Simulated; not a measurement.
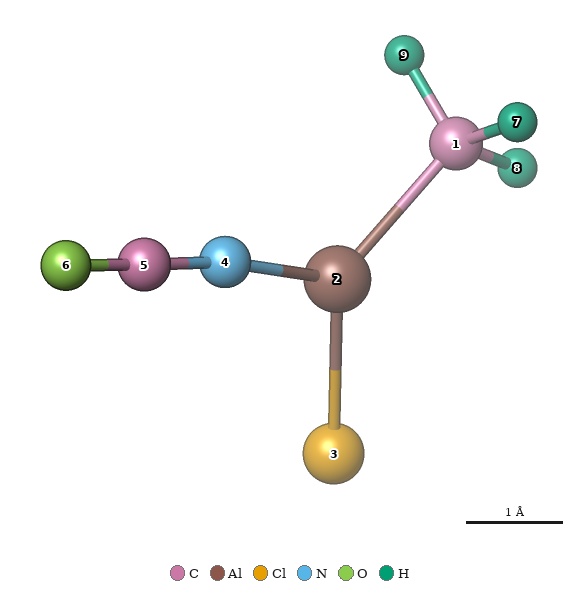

Figure 1. The structure as given in the input (ball-and-stick view, seen at a tilt; atoms are numbered from 1 in the order of the input). Sticks mark near contacts.

Single-point calculation of C$_{2}$H$_{3}$AlClNO

System: C$_{2}$H$_{3}$AlClNO.
Method: RKS wB97X-V/def2-TZVPP.

The geometry comes from this level: PBE0-D4/def2-TZVP.

**Input file**
```yaml
crystal:
  periodic: [true, true, true]
  atoms:
    - {symbol: C, position_ang: [0.690414, -1.301747, -0.923852]}
    - {symbol: Al, position_ang: [0.238505, -0.233133, 0.614123]}
    - {symbol: Cl, position_ang: [0.831507, -0.739558, 2.554254]}
    - {symbol: N, position_ang: [-0.709345, 1.244656, 0.450812]}
    - {symbol: C, position_ang: [-1.337944, 2.260808, 0.499030]}
    - {symbol: O, position_ang: [-1.952474, 3.250006, 0.527990]}
    - {symbol: H, position_ang: [1.285843, -0.718695, -1.632694]}
    - {symbol: H, position_ang: [1.256790, -2.194501, -0.653999]}
    - {symbol: H, position_ang: [-0.214796, -1.613937, -1.452765]}
basis:
  gaussian: {orbitals: def2-TZVPP, final_grid: {core_spheres: 20, valence_spheres: 16, degree: 47}}
hamiltonian: {xc: {name: wB97X-V}}
scf: {lower_state_search: full}
output: {forces: true}
```

Run on 4 threads of Arm Neoverse V1, 23 GiB of memory available, shared host.

Run as:
```bash
dft run in.yaml --threads 4 --pin off --events-out ev --progress --plain --max-ram 10444MiB
```

**The program's output**
```
Error: YAML parse error: error: line 2 column 3: crystal: missing field `lattice` (a structure is typed as `lattice` and `atoms`, a molecule's as `atoms` in Å alone, or read from a run's directory, `checkpoint`)
 --> <input>:2:3
  |
1 | crystal:
2 |   periodic: [true, true, true]
  |   ^ crystal: missing field `lattice` (a structure is typed as `lattice` and `atoms`, a molecule's as `atoms` in Å alone, or read from a run's directory, `checkpoint`)
3 |   atoms:
4 |     - {symbol: C, position_ang: [0.690414, -1.301747, -0.923852]}
  |
```

**Outcome**

```tsv
quantity	value
outcome	refused by the program
```

**What went wrong**

The input was spoiled on purpose: periodic. The program refused the input: “YAML parse error: error: line 2 column 3: crystal: missing field `lattice` (a structure is typed as `lattice` and `atoms`, a molecule's as `atoms` in Å alone, or read from a run's directory, `checkpoint`) --> <input>:2:3 | 1 | crystal: 2 | periodic: [true, true, true] | ^ crystal: missing field `lattice` (a structure …”

Run time: the run behind this (9 atoms in its input) lasted 0.05 s of wall time on 4 threads of Arm Neoverse V1. The machine was shared, so the time is rough. The program was a development build.
